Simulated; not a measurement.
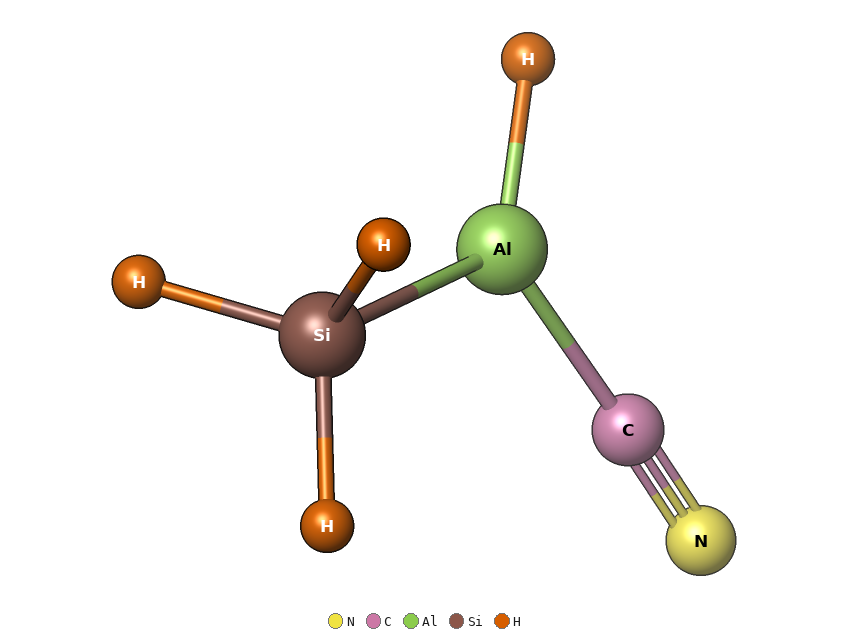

The computed structure is the end point of a PBE0-D4/def2-TZVP optimisation. No frequency run is at hand to confirm it as a minimum. Method: RKS PBE0-D4/def2-TZVPP.

What does the calculation give?

The species is CH₄AlNSi (`N#[C][AlH][SiH3]`).
- HOMO energy (Kohn–Sham orbital): −8.27 eV
- LUMO energy (Kohn–Sham orbital): −2.78 eV
- HOMO–LUMO gap: 5.49 eV
- dispersion correction: −12.1 kJ/mol

Time and hardware: the PBE0-D4/def2-TZVPP run behind this (8 atoms in its input) needed 2.9 s of wall time on 2 threads of Arm Neoverse V1. The host was shared, and the program was a development build.
